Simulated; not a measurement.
# CH₃B: geometry relaxation

- system: CH₃B
- method: B3LYP/def2-SVP, RKS

Figures and captions count atoms from 1; the log counts them from 0 in places.

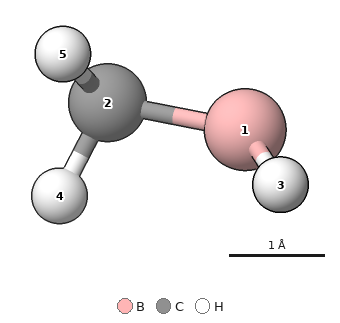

Fig. 1: The input geometry (ball-and-stick view, seen at a tilt; atoms are numbered from 1 in the order of the input). Bond lengths as drawn: B–C 1.54 Å, B–H 1.20 Å and C–H 1.10 Å.

### Input
```yaml
crystal:
  periodic: [false, false, false]
  atoms:
    - symbol: B
      position_ang: [-1.415300, 0.517300, -0.623600]
    - symbol: C
      position_ang: [0.077500, 0.346900, -0.300600]
    - symbol: H
      position_ang: [-1.915600, 1.307200, -1.370300]
    - symbol: H
      position_ang: [0.580700, 0.211000, -1.273200]
    - symbol: H
      position_ang: [0.428600, 1.341200, 0.024500]
basis:
  gaussian:
    orbitals: def2-SVP
hamiltonian:
  xc: {name: B3LYP}
relax: {}
```

Run as:
```bash
dft run input.yaml --threads 1 --pin off --max-ram 3480MiB --events-out events.jsonl --progress --plain --runs-dir runs
```

### Log
```
The last accepted step is kept in runs//last_step.txt (removed where the run ends without a failure and the disk answers)
Functional definition: B3LYP
  name "B3LYP"
  parameter a0 = 0.2
  parameter ax = 0.72
  parameter ac = 0.81
  exchange = (1 - a0 - ax)*slater_x + ax*b88_x + a0*exact_x
  correlation = (1 - ac)*vwn_rpa_c + ac*lyp_c
491 factors; integrals over basis functions are off by at most 3.6e-4 eV
mean field evaluation 1: about -1749.2845 eV, gradient 5.2e1 eV
mean field evaluation 2: about -1719.6432 eV, gradient 9.8e1 eV
mean field evaluation 4: about -1756.5083 eV, gradient 1.1e1 eV
mean field evaluation 8: about -1756.9622 eV, gradient 8.1e-2 eV
mean field -1756.96218634 eV, -64.5671694363 hartree, gradient 1.0e-5 eV, S^2 0.000000; 0 other end points of the search recorded, 0 dependent functions left out
the calculation of the forces begins
reference -1756.96236377 eV, -64.5671759566 hartree; 7, 7 occupied and 36, 36 virtual orbitals, 491 factors
relax step   1: F+E_penalty+E_count = -1756.96218634 eV  Δ(F+E_penalty+E_count) = +0.000e0 eV  max|allowed force component| = 5.606e0 eV/Å  Δτ_max = 0.0000 Å  (23 SCF iters, accepted)
these checks for a lower state are left out or cut short: starts, cluster_reference, orbital_swaps, neighbouring_geometries, increment
491 factors; integrals over basis functions are off by at most 5.1e-4 eV
mean field evaluation 16: about -1757.7312 eV, gradient 8.6e0 eV
mean field -1758.04721539 eV, -64.6070435183 hartree, gradient 8.6e-6 eV, S^2 0.000000; 0 other end points of the search recorded, 0 dependent functions left out
the calculation of the forces begins
reference -1758.04740112 eV, -64.6070503439 hartree; 7, 7 occupied and 36, 36 virtual orbitals, 491 factors
relax step   2: F+E_penalty+E_count = -1758.04721539 eV  Δ(F+E_penalty+E_count) = -1.085e0 eV  max|allowed force component| = 1.468e0 eV/Å  Δτ_max = 0.1950 Å  (27 SCF iters, accepted)
these checks for a lower state are left out or cut short: starts, cluster_reference, orbital_swaps, neighbouring_geometries, increment
491 factors; integrals over basis functions are off by at most 6.6e-4 eV
mean field -1758.57854893 eV, -64.6265696658 hartree, gradient 5.9e-6 eV, S^2 0.000000; 0 other end points of the search recorded, 0 dependent functions left out
the calculation of the forces begins
reference -1758.57873238 eV, -64.6265764075 hartree; 7, 7 occupied and 36, 36 virtual orbitals, 491 factors
relax step   3: F+E_penalty+E_count = -1758.57854893 eV  Δ(F+E_penalty+E_count) = -5.313e-1 eV  max|allowed force component| = 2.855e0 eV/Å  Δτ_max = 0.1952 Å  (26 SCF iters, accepted)
these checks for a lower state are left out or cut short: starts, cluster_reference, orbital_swaps, neighbouring_geometries, increment
491 factors; integrals over basis functions are off by at most 6.6e-4 eV
mean field evaluation 32: about -1758.8904 eV, gradient 2.2e-1 eV
mean field -1758.89083577 eV, -64.6380459954 hartree, gradient 8.6e-6 eV, S^2 0.000000; 0 other end points of the search recorded, 0 dependent functions left out
the calculation of the forces begins
reference -1758.89102250 eV, -64.6380528577 hartree; 7, 7 occupied and 36, 36 virtual orbitals, 491 factors
relax step   4: F+E_penalty+E_count = -1758.89083577 eV  Δ(F+E_penalty+E_count) = -3.123e-1 eV  max|allowed force component| = 6.686e-1 eV/Å  Δτ_max = 0.1998 Å  (25 SCF iters, accepted)
these checks for a lower state are left out or cut short: starts, cluster_reference, orbital_swaps, neighbouring_geometries, increment
491 factors; integrals over basis functions are off by at most 6.2e-4 eV
mean field -1758.92043876 eV, -64.6391338852 hartree, gradient 5.2e-5 eV, S^2 0.000000; 0 other end points of the search recorded, 0 dependent functions left out
the calculation of the forces begins
reference -1758.92062589 eV, -64.6391407623 hartree; 7, 7 occupied and 36, 36 virtual orbitals, 491 factors
relax step   5: F+E_penalty+E_count = -1758.92043876 eV  Δ(F+E_penalty+E_count) = -2.960e-2 eV  max|allowed force component| = 4.371e-1 eV/Å  Δτ_max = 0.0590 Å  (22 SCF iters, accepted)
these checks for a lower state are left out or cut short: starts, cluster_reference, orbital_swaps, neighbouring_geometries, increment
491 factors; integrals over basis functions are off by at most 6.3e-4 eV
mean field -1758.92461663 eV, -64.6392874192 hartree, gradient 5.4e-5 eV, S^2 0.000000; 0 other end points of the search recorded, 0 dependent functions left out
the calculation of the forces begins
reference -1758.92480375 eV, -64.6392942956 hartree; 7, 7 occupied and 36, 36 virtual orbitals, 491 factors
relax step   6: F+E_penalty+E_count = -1758.92461663 eV  Δ(F+E_penalty+E_count) = -4.178e-3 eV  max|allowed force component| = 4.323e-2 eV/Å  Δτ_max = 0.0123 Å  (23 SCF iters, accepted)
these checks for a lower state are left out or cut short: starts, cluster_reference, orbital_swaps, neighbouring_geometries, increment
491 factors; integrals over basis functions are off by at most 6.3e-4 eV
mean field -1758.92464400 eV, -64.6392884251 hartree, gradient 3.0e-5 eV, S^2 0.000000; 0 other end points of the search recorded, 0 dependent functions left out
the calculation of the forces begins
reference -1758.92483112 eV, -64.6392953015 hartree; 7, 7 occupied and 36, 36 virtual orbitals, 491 factors
relax step   7: F+E_penalty+E_count = -1758.92464400 eV  Δ(F+E_penalty+E_count) = -2.737e-5 eV  max|allowed force component| = 1.776e-3 eV/Å  Δτ_max = 0.0010 Å  (16 SCF iters, accepted)
491 factors; integrals over basis functions are off by at most 6.3e-4 eV
mean field evaluation 64: about -1758.9246 eV, gradient 6.2e-5 eV
```

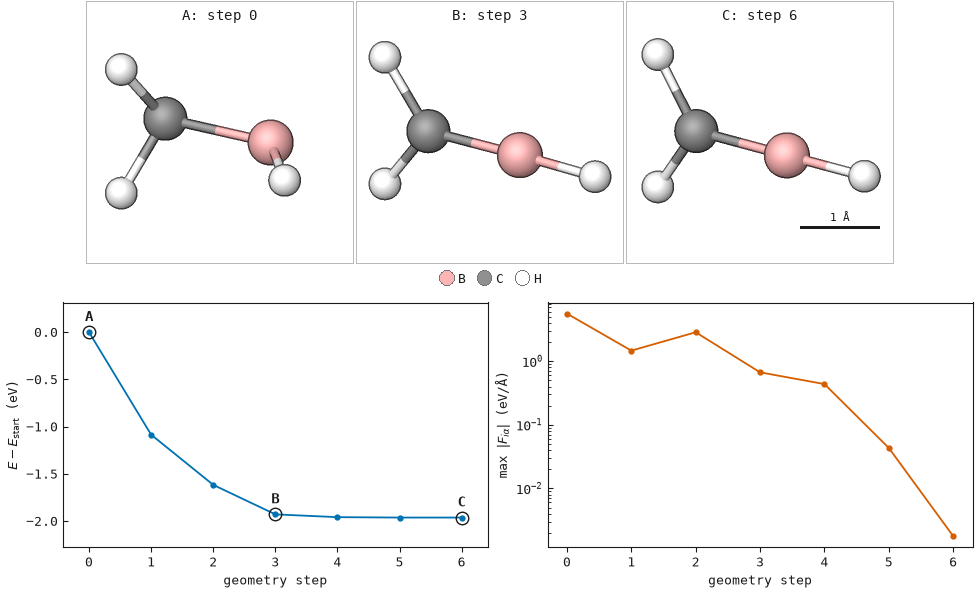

Fig. 2: Frames of the relaxation (ball-and-stick view, seen at a tilt) above the curves, on which the letters mark them (the first geometry is step 0 here and step 1 in the log).

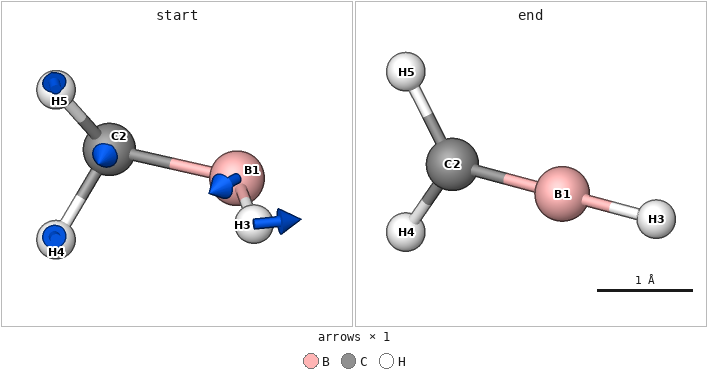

Fig. 3: Before (left) and after (right) the relaxation, at one scale (ball-and-stick view, seen at a tilt). The blue arrows give the displacements, at true length. Over 6 geometry steps the energy falls by 1.962 eV. Largest force component: 5.6 eV/Å at the start, 0.0018 eV/Å at the end. The atom that moves furthest after the best rigid fit is H3 (0.52 Å). By element the largest moves are H 0.52 Å, B 0.50 Å, C 0.40 Å. Among the contacts that change: B1–C2 1.537 → 1.384 Å, B1–H3 1.197 → 1.185 Å, C2–H4 1.103 → 1.096 Å. Among the angles that change: C2–B1–H3 127.6° → 180.0°, B1–C2–H4 105.7° → 122.5°, H4–C2–H5 103.0° → 115.1°. (Atoms are counted from 1 in the order of the input.)

```
mean field -1758.92464400 eV, -64.6392884251 hartree, gradient 3.0e-5 eV, S^2 0.000000; 1 other end points of the search recorded, 0 dependent functions left out
the calculation of the forces begins
reference -1758.92483112 eV, -64.6392953015 hartree; 7, 7 occupied and 36, 36 virtual orbitals, 491 factors
Total energy: -1758.92483112 eV, -64.6392953015 hartree
Atom 0 at    -1.236460     0.885528    -0.923511 Å, force    -0.001776     0.000306    -0.000394 eV/Å
Atom 1 at     0.078987     0.650338    -0.564642 Å, force    -0.000212     0.000177    -0.000192 eV/Å
Atom 2 at    -2.363245     1.086979    -1.230880 Å, force     0.001200    -0.000230     0.000300 eV/Å
Atom 3 at     0.719642    -0.054576    -1.106658 Å, force     0.000517    -0.000973    -0.000825 eV/Å
Atom 4 at     0.556976     1.155331     0.282491 Å, force     0.000271     0.000720     0.001110 eV/Å
Dipole moment:    -0.084129     0.015051    -0.022961 e Å
```

### Trajectory as extended XYZ (Å, eV, eV/Å), 7 frames, from step=1 to step=7
```
5
Properties=species:S:1:pos:R:3:forces:R:3 step=1 energy=-1756.96219
B    -1.4153    0.5173   -0.6236    5.6065   0.2396   0.4458
C     0.0775    0.3469   -0.3006   -4.7368   1.6168  -1.9622
H    -1.9156    1.3072   -1.3703   -1.2043  -0.4519   0.2532
H     0.5807    0.2110   -1.2732    0.2244  -1.1299   0.1411
H     0.4286    1.3412    0.0245    0.1102  -0.2747   1.1221
5
Properties=species:S:1:pos:R:3:forces:R:3 step=2 energy=-1758.04722
B    -1.3303    0.6002   -0.6860    1.4679   1.0757  -0.7650
C     0.0468    0.4271   -0.3740   -0.8251   1.3997  -1.3162
H    -2.1077    1.2742   -1.3639   -0.1808  -1.0276   0.8738
H     0.6562    0.0963   -1.2655   -0.2856  -0.3199   1.0677
H     0.4908    1.3258    0.1462   -0.1765  -1.1279   0.1398
5
Properties=species:S:1:pos:R:3:forces:R:3 step=3 energy=-1758.57855
B    -1.2753    0.7216   -0.7853   -2.1386   1.2281  -1.3202
C     0.0369    0.5476   -0.4801    2.8550   0.3535   0.0266
H    -2.2848    1.2032   -1.3229    0.6640  -0.8618   0.8283
H     0.7250   -0.0096   -1.2068   -0.8021   0.4720   1.1877
H     0.5541    1.2608    0.2518   -0.5782  -1.1918  -0.7225
5
Properties=species:S:1:pos:R:3:forces:R:3 step=4 energy=-1758.89084
B    -1.2702    0.8725   -0.9161    0.6686  -0.0457   0.1181
C     0.0520    0.6446   -0.5629    0.2436   0.0030   0.0260
H    -2.3724    1.1015   -1.2446   -0.3344   0.0112  -0.0489
H     0.7511   -0.0263   -1.0743   -0.2631  -0.1765  -0.2683
H     0.5955    1.1312    0.2547   -0.3147   0.2080   0.1731
5
Properties=species:S:1:pos:R:3:forces:R:3 step=5 energy=-1758.92044
B    -1.2342    0.8812   -0.9195    0.2176  -0.0257   0.0480
C     0.0827    0.6466   -0.5610   -0.4371   0.0900  -0.1295
H    -2.3519    1.0876   -1.2301   -0.1818   0.0218  -0.0403
H     0.7109   -0.0503   -1.1102    0.2204  -0.1901  -0.1079
H     0.5484    1.1584    0.2776    0.1808   0.1040   0.2297
5
Properties=species:S:1:pos:R:3:forces:R:3 step=6 energy=-1758.92462
B    -1.2370    0.8854   -0.9235    0.0255  -0.0035   0.0060
C     0.0792    0.6502   -0.5645   -0.0432   0.0080  -0.0120
H    -2.3641    1.0873   -1.2312    0.0117  -0.0028   0.0038
H     0.7202   -0.0542   -1.1061    0.0043  -0.0106  -0.0101
H     0.5577    1.1549    0.2821    0.0017   0.0089   0.0123
5
Properties=species:S:1:pos:R:3:forces:R:3 step=7 energy=-1758.92464
B    -1.2365    0.8855   -0.9235   -0.0018   0.0003  -0.0004
C     0.0790    0.6503   -0.5646   -0.0002   0.0002  -0.0002
H    -2.3632    1.0870   -1.2309    0.0012  -0.0002   0.0003
H     0.7196   -0.0546   -1.1067    0.0005  -0.0010  -0.0008
H     0.5570    1.1553    0.2825    0.0003   0.0007   0.0011
```

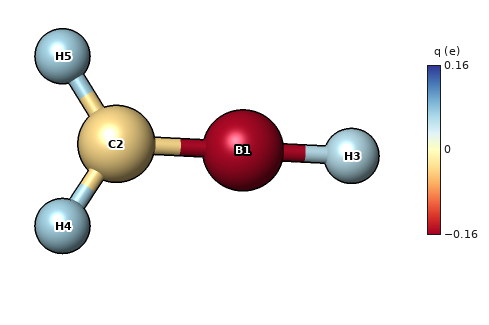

Fig. 4: Mulliken charges, as the colour of each atom (ball-and-stick view, seen at a tilt; atoms are numbered from 1 in the order of the input). By element: B −0.15, C −0.03 and H +0.06 to +0.07 e.

### Key numbers

| quantity | value |
| --- | --- |
| outcome | converged |
| total energy | −64.639295 hartree |
| basis functions | 43 |
| largest force | 0.002 eV/Å |
| SCF solution under orbital rotations | stable |
| dipole moment | 0.43 D |
| hardware | 1 thread of Arm Neoverse V2, 24 GiB of memory available, shared host |
| wall time | 4.8 s |
| peak memory | 0.094 GiB |
